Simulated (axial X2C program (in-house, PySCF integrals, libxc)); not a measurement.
**Run report: RfSi⁻, relativistic diatomic calculation**

- system: RfSi⁻, single determinant with M_S = 1/2 and |Λ| = 0.
- method: LDA, spin-free X2C-1e, Rf dyall-av3z, Si dyall-av3z (cores contracted) (axial X2C program (in-house, PySCF integrals, libxc))

## Input
```
{"zs": [104, 14], "q": -1, "bas": ["dyall-av3z", "dyall-av3z"], "levels": ["PBE0", "HF", "LDA", "TPSS"], "cc": false, "r0": 2.73, "npts": 10, "nst": 2, "ntry": 6}
```

The line is the task of a batch: nuclear charges, charge, bases, the levels to run, a first guess of the distance and further settings. This report covers LDA without spin-orbit coupling. The log is that of the reference distance 2.39 Å.

Hardware: 1 thread of Arm Neoverse N1, 90 GiB of memory available, shared host.

The run was one of a batch that the task file lists, launched with:
```bash
python <driver script> task.json out
```

## The program's output
```
spin-free X2C-1e  LDA
basis functions 275  fitting functions 1357  grid points 5084
iter        total energy     max residual
   1     -38797.677556288     2.72e+00
   2     -38797.690436530     3.09e-02
   3     -38797.336330007     9.36e-02
   4     -38797.670132401     3.64e-02
   5     -38797.708814261     4.15e-03
   6     -38797.708857564     4.73e-03
   7     -38797.709698979     1.21e-03
   8     -38797.709742709     1.65e-04
   9     -38797.709743104     1.52e-04
  10     -38797.709743815     3.50e-05
  11     -38797.709743849     1.79e-05
  12     -38797.709743859     8.24e-06
  13     -38797.709743862     1.97e-06
  14     -38797.709743862     3.60e-07
converged
one-electron -53133.27171979  Coulomb 14628.89354974  exact exchange 0.00000000  xc functional -615.70898766  nuclear repulsion 322.37741385
```

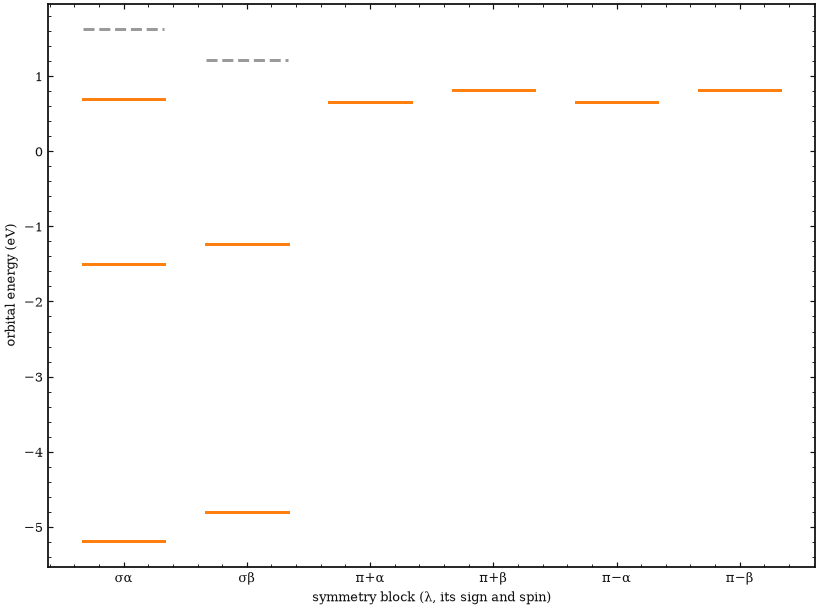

Orbital energies near the frontier at 2.39 Å, filled (solid) and empty (dashed); a label such as π−α means λ = −1 and α spin. The highest filled orbital (π−β; 47 % Rf d, 43 % Si p) lies at 0.81 eV, the lowest empty one (σβ; 46 % Rf d, 29 % Si p) at 1.22 eV. A filled level above zero is held only by the finite basis .

## What the run reported

- outcome: not converged in a step after the SCF shown
- largest ⟨S²⟩ along the curve: 0.75
- wall time: 0.98 s
- peak memory: 0.62 GiB

## Diagnosis

The SCF whose log is shown converged, but a later step did not. The run therefore gave no full result.
